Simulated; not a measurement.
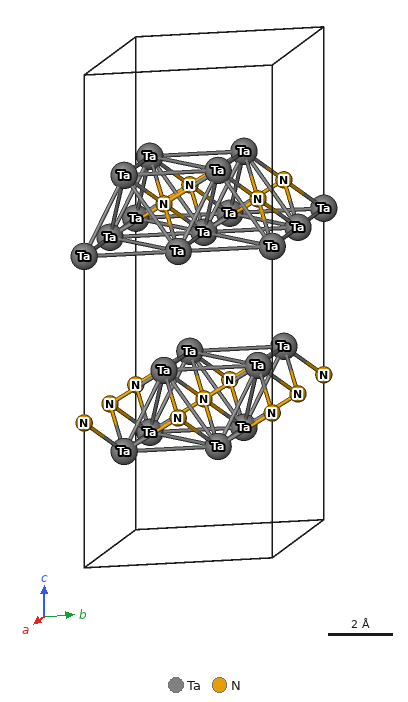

Figure 1. The structure (ball-and-stick view of the 2 × 2 repeat of the cell, with the vacuum cut short, seen slightly off an axis). Near neighbours in the crystal (not all of them lie inside the picture): Ta has 3 N at 2.13 Å and 9 Ta at 2.95 to 3.07 Å; N has 6 Ta at 2.13 Å.

**Single-point calculation of Ta$_{2}$N**

- system: Ta$_{2}$N (slab, 6 atoms in the cell)
- method: DFT, PBE, dispersion d3bj, plane waves, PAW, PAW set soft_1, no spin polarisation

Figures and captions count atoms from 1; the log counts them from 0 in places.

Input:
```yaml
crystal:
  lattice:
    - [3.0708587544, 0.0, 0.0]
    - [-1.5354293772, 2.6594416927, 0.0]
    - [0.0, 0.0, 22.2140392832]
  atoms:
    - { symbol: Ta, position: [0.3333333333, 0.6666666667, 0.3086795496] }
    - { symbol: Ta, position: [0.6666666667, 0.3333333333, 0.2025745945] }
    - { symbol: "N", position: [0.0, 0.0, 0.2556270721] }
    - { symbol: Ta, position: [0.6666666667, 1.3333333333, 0.6038541263] }
    - { symbol: Ta, position: [1.0, 1.0, 0.4977491712] }
    - { symbol: "N", position: [0.3333333333, 0.6666666667, 0.5508016487] }
basis:
  ecutwfc: 420
kpoints:
  mp_grid: { grid: [18, 18, 1] }
hamiltonian:
  xc: pbe
  pseudopotentials: { kind: paw, paw: { folder: soft_1 } }
  dispersion: d3bj
scf:
  occupations: { method: gaussian, width: 0.1 }
output:
  forces: true
  eigenvalues: true
efield:
  axis: 3
  dipole_correction: true
  ramp_width: 0.04
```

Launched with:
```bash
dft run input.yaml --threads 1 --pin off --max-ram 3072MiB --backend cpu --events-out ev --progress --plain --runs-dir out
```

What the program printed:
```
Engine: dft, aarch64-unknown-linux-gnu
Pseudopotentials: kind: paw
Pseudopotential: Ta, paw, valence charge 13, recommended cutoff 420 eV (normal), [file]
Pseudopotential: N, paw, valence charge 5, recommended cutoff 420 eV (normal), [file]
Functional definition: PBE
  parameter kappa = 0.804
  parameter beta = 0.06672455060314922
  exchange = pbe_x(kappa = kappa, mu = beta*pi^2/3)
  correlation = pbe_c(beta = beta)
Crystal: 6 atoms, lattice volume = 181.417 Å³
Basis set: ecut = 420 eV, 3543 PW (Γ), exchange–correlation on 48×48×300 points (8 copies of the dense FFT grid, shifted against one another)
Bands: 38, of which v1, the nominal top of the filled ones, is band 31 counted from 1 (30 counted from 0)
Symmetry: 6 space group operations
k-points: 37 of 324 (time reversal used)
Non-local potential: Ta, projectors of the file, l = 0: 3, l = 1: 2, l = 2: 2, l = 3: 1
Non-local potential: N, projectors of the file, l = 0: 2, l = 1: 2, l = 2: 1
PAW form: soft (Blöchl's): semilocal exchange-correlation on the pseudo side does not see the compensation charge
PAW one-centre angular grid: Ta, 590 points (default); XC on 64 Gauss nodes
PAW one-centre angular grid: N, 110 points (default); XC on 64 Gauss nodes
Initial density: superposition of atomic densities (neutral atoms: chi_scale 0, normalization atom)
Initial wavefunctions: pseudopotential atomic-orbital guess
Functional: x = pbe(κ = 0.804, μ = 0.2195149727645171), c = pbe(β = 0.06672455060314922)
SCF iter   1: F=—  HF=-40506.861573 eV  |F-HF|=—  |Δ(HF+E_count)|=         —  Δρ=8.29e-2  dr2=2.42e1  ethr=3.10e-3  p=-0.000 e·Å  D=-1.93e-8 V/Å  ΔV_dip=0.00 eV  dr2_dipole=1.36e-7  V_vac-E_F(+/−)=6.48/6.48 eV  ⟨swp⟩=8.0  Hψ=6995  notcnv=0
efield: sawtooth ramp at fractional position 0.8832 (placed from the atoms, in the widest stretch of the axis that holds none; the zero of the levels goes with the place), width 0.0400; the density the first Hamiltonian is built on has a dipole p = -0.000 e·Å; the dipole correction subtracts the counter field D = -1.93e-8 V/Å, which shifts the + side's vacuum level by +0.00 eV against the − side's; the planar-averaged density in the ramp window peaks in size at 2.0e-6 e/Å³
preconditioner: auto → LDOS  [metal: Δε(μ)=0.014 eV  Ē_g=6.833 eV  σ=0.100 eV  W_gap=0.08  n_scr=16 (ndim 8)  ℏωp=14.1 eV  f_vac=0.409  D(μ)=4.25/eV (n_scr^D=14)  β→1.0]
SCF iter   2: F=—  HF=-40502.004808 eV  |F-HF|=—  |Δ(HF+E_count)|=    4.86e0  Δρ=1.97e-2  dr2=5.43e-1  ethr=3.10e-3  p=-0.002 e·Å  D=-2.21e-3 V/Å  ΔV_dip=0.05 eV  dr2_dipole=5.02e-3  V_vac-E_F(+/−)=4.88/4.83 eV  ⟨swp⟩=4.2  Hψ=3754  notcnv=0  defer=48
SCF iter   3: F=—  HF=-40502.058487 eV  |F-HF|=—  |Δ(HF+E_count)|=   5.37e-2  Δρ=7.93e-3  dr2=2.01e-1  ethr=8.76e-4  p=0.001 e·Å  D=1.10e-3 V/Å  ΔV_dip=-0.02 eV  dr2_dipole=7.02e-5  V_vac-E_F(+/−)=4.95/4.98 eV  ⟨swp⟩=3.1  Hψ=2967  notcnv=0  defer=48
SCF iter   4: F=—  HF=-40502.002093 eV  |F-HF|=—  |Δ(HF+E_count)|=   5.64e-2  Δρ=1.92e-3  dr2=8.31e-3  ethr=3.25e-4  p=0.000 e·Å  D=8.64e-5 V/Å  ΔV_dip=-0.00 eV  dr2_dipole=8.42e-5  V_vac-E_F(+/−)=4.83/4.83 eV  ⟨swp⟩=3.2  Hψ=3245  notcnv=0  defer=49
SCF iter   5: F=—  HF=-40502.000535 eV  |F-HF|=—  |Δ(HF+E_count)|=   1.56e-3  Δρ=3.68e-4  dr2=3.80e-4  ethr=1.34e-5  p=0.000 e·Å  D=4.88e-5 V/Å  ΔV_dip=-0.00 eV  dr2_dipole=6.58e-6  V_vac-E_F(+/−)=4.81/4.82 eV  ⟨swp⟩=3.1  Hψ=2932  notcnv=0  defer=49
SCF iter   6: F=—  HF=-40502.000601 eV  |F-HF|=—  |Δ(HF+E_count)|=   6.58e-5  Δρ=1.07e-4  dr2=3.81e-5  ethr=6.13e-7  p=-0.000 e·Å  D=-1.50e-6 V/Å  ΔV_dip=0.00 eV  dr2_dipole=3.03e-7  V_vac-E_F(+/−)=4.80/4.80 eV  ⟨swp⟩=2.3  Hψ=1987  notcnv=0  defer=49
SCF iter   7: F=—  HF=-40502.000676 eV  |F-HF|=—  |Δ(HF+E_count)|=   7.52e-5  Δρ=2.62e-5  dr2=2.48e-6  ethr=6.14e-8  p=0.000 e·Å  D=1.01e-5 V/Å  ΔV_dip=-0.00 eV  dr2_dipole=2.33e-8  V_vac-E_F(+/−)=4.79/4.80 eV  ⟨swp⟩=3.1  Hψ=2659  notcnv=0  defer=49
SCF iter   8: F=—  HF=-40502.000676 eV  |F-HF|=—  |Δ(HF+E_count)|=   2.05e-8  Δρ=5.93e-6  dr2=1.37e-7  ethr=3.99e-9  p=-0.000 e·Å  D=-4.81e-6 V/Å  ΔV_dip=0.00 eV  dr2_dipole=4.21e-12  V_vac-E_F(+/−)=4.79/4.79 eV  ⟨swp⟩=2.9  Hψ=2803  notcnv=0  defer=49
SCF iter   9: F=-40502.000676 eV  HF=-40502.000676 eV  |F-HF|=1.48e-8  |Δ(HF+E_count)|=   3.41e-8  Δρ=2.30e-6  dr2=1.98e-8  ethr=1.61e-10  p=0.000 e·Å  D=1.57e-6 V/Å  ΔV_dip=-0.00 eV  dr2_dipole=7.25e-11  V_vac-E_F(+/−)=4.79/4.79 eV  ⟨swp⟩=15.4  Hψ=7689  notcnv=0
SCF 1 converged in 9 iterations: F = -40502.000676 eV  dr2 = 1.98e-8
  greatest PAW one-centre occupation: 0.999 electrons in one spin orbital (limit 2), on the Ta atom at site 3 (counted from 0), in its partial waves of l = 0
SCF converged after 9 iterations
Free energy (F): -40502.000676 eV
Harris-Foulkes:  -40502.000676 eV  (|F-HF|=1.48e-8)
Internal energy: -40501.981901 eV  (E = F + TS)
E sigma→0 (E₀):  -40501.991289 eV
Entropy (-TS):   -0.018775 eV (-3.129 meV/atom)
Fermi energy:    6.207615 eV
Dipole field:    D = -0.000010 V/Å  (p = -0.000010 e·Å, saw-weighted, corrected)
Work function:   Φ+ = 4.7939 eV   Φ− = 4.7937 eV
Levels:          The Fermi level and band energies are counted from a zero that moves with the ramp; work functions are not
--- Per-component energies (eV) ---
  E_band       = -1185.173343
  E_kinetic    = 1828.102880
  E_local      = -37958.091865  (includes V_loc(G=0)·N_el)
  E_nonlocal   = 26.049047
  E_hartree    = 18226.208518
  E_xc         = -1400.484816
  E_vxc        = -1080.858766  (∫ρ·V_xc dr)
  E_paw        = -33474.862886  (= ΣΔE_a)
  E_vpaw       = -452.794036  (= ΣTr[D̂ρ^β])
  E_aug_tail   = 0.002060  (compensation charges beyond the density's cutoff)
  E_efield     = 0.000000  (sawtooth field / dipole correction)
  E_vefield    = 0.000000  (∫n·V_field dr)
  E_ewald      = 12253.119911
  E_disp       = -2.024750  (pairwise vdW)
  E_smearing   = -0.018775  (= −TS)
  E_closure    = 0.000000  (closes the sum)
  Σ components = -40502.000676   (vs F -40502.000676, Δ=0.00e0)
--- Forces (eV/Å), atoms counted from 1 ---
  atom   1  Ta     0.00000000    -0.00000000     0.81754628
  atom   2  Ta    -0.00000000     0.00000000    -0.06061173
  atom   3  N      0.00000000     0.00000000     0.05009309
  atom   4  Ta     0.00000000    -0.00000000     0.06073047
  atom   5  Ta    -0.00000000     0.00000000    -0.81764689
  atom   6  N      0.00000000    -0.00000000    -0.05008550
  max |Σ_I F_I| component: 2.57e-5 eV/Å
--- Band table (eV; the first three rows and the last of 37) ---
  k-point 0: bands = ["-62.4196", "-62.4196", "-62.3600", "-62.3600", "-29.4907", "-29.4891", "-28.7895", "-28.7876", "-28.5973", "-28.5973", "-28.5972", "-28.5972", "-28.5149", "-28.5149", "-28.5149", "-28.5149", "-11.3792", "-11.3758", "-2.6257", "-2.6034", "-0.4509", "-0.4509", "-0.4503", "-0.4503", "2.9237", "3.5780", "4.4315", "5.2428", "5.2560", "5.5766", "5.5766", "5.5833", "5.5833", "6.5320", "7.4954", "7.5250", "7.6330", "7.6330"]
  k-point 1: bands = ["-62.4180", "-62.4179", "-62.3591", "-62.3591", "-29.4850", "-29.4834", "-28.7944", "-28.7925", "-28.6154", "-28.6153", "-28.6048", "-28.6047", "-28.5331", "-28.5331", "-28.5168", "-28.5168", "-11.3522", "-11.3489", "-2.5439", "-2.5221", "-0.5670", "-0.5598", "-0.4413", "-0.4407", "3.0388", "3.6894", "4.4156", "5.2084", "5.2602", "5.3941", "5.3994", "5.6497", "5.6570", "6.3578", "7.1463", "7.3696", "7.5635", "7.5796"]
  k-point 2: bands = ["-62.4131", "-62.4131", "-62.3566", "-62.3565", "-29.4686", "-29.4671", "-28.8138", "-28.8121", "-28.6624", "-28.6623", "-28.6255", "-28.6255", "-28.5842", "-28.5841", "-28.5231", "-28.5231", "-11.2769", "-11.2742", "-2.3128", "-2.2926", "-0.8499", "-0.8317", "-0.4170", "-0.4166", "3.3000", "3.9409", "4.3683", "4.8166", "4.8760", "5.2364", "5.4067", "5.8603", "5.8698", "6.1632", "6.9888", "7.4994", "7.5146", "7.5219"]
  k-point 36: bands = ["-62.3479", "-62.3478", "-62.3361", "-62.3361", "-29.2143", "-29.2143", "-29.2055", "-29.2053", "-29.1932", "-29.1932", "-28.9118", "-28.9118", "-28.7970", "-28.7968", "-28.7840", "-28.7840", "-10.6336", "-10.6336", "-1.5084", "-1.5032", "-1.5018", "-1.5018", "-0.2312", "-0.2312", "4.6449", "4.7342", "4.7342", "4.8069", "4.8070", "4.8373", "6.3641", "6.3641", "7.5433", "7.7208", "7.7208", "7.8608", "9.2231", "9.3297"]
```

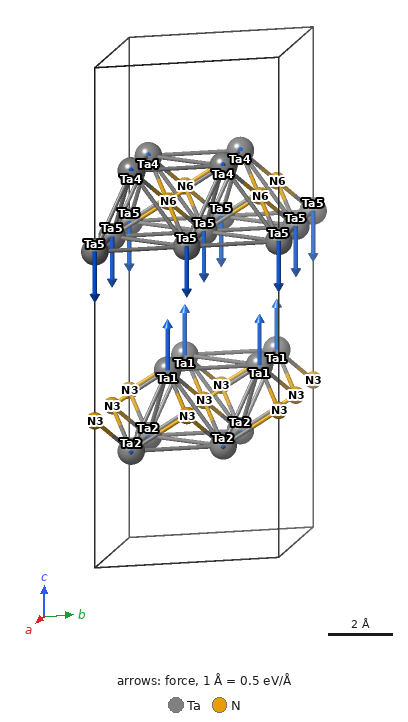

Figure 2. Forces on the atoms as blue arrows (ball-and-stick view of the 2 × 2 repeat of the cell, with the vacuum cut short, seen slightly off an axis; atoms are numbered from 1 in the order of the input); the smallest are left out. The largest act on Ta1, Ta5 (0.82 eV/Å). The geometry is not a stationary point of this energy.

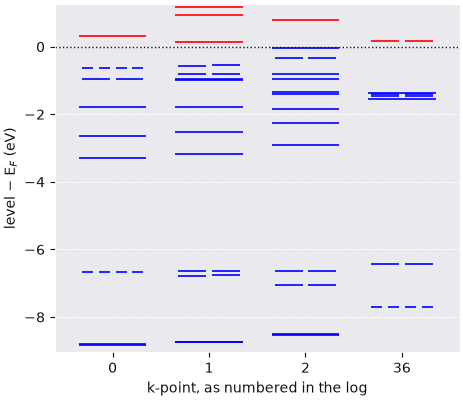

Figure 3. Kohn–Sham levels near the Fermi level (dotted) at the few k-points that the log prints; levels within 0.02 eV of each other stand side by side. The system is metallic on the full mesh.

Summary:

```tsv
quantity	value
outcome	converged
electrons treated	62
free energy	−40502.0007 eV
Fermi energy	6.208 eV
gap on the k-point mesh	none (metallic)
largest force (length of the vector)	0.818 eV/Å
hardware	1 thread of Arm Neoverse V1, 24 GiB of memory available, shared host
wall time	28 s
peak memory	0.46 GiB
```

Notes:

Settings chosen away from the usual ones: kpoints.mp_grid.grid set to [18, 18, 1] (from [12, 12, 1]). Spin–orbit coupling is left out, which matters for Ta.
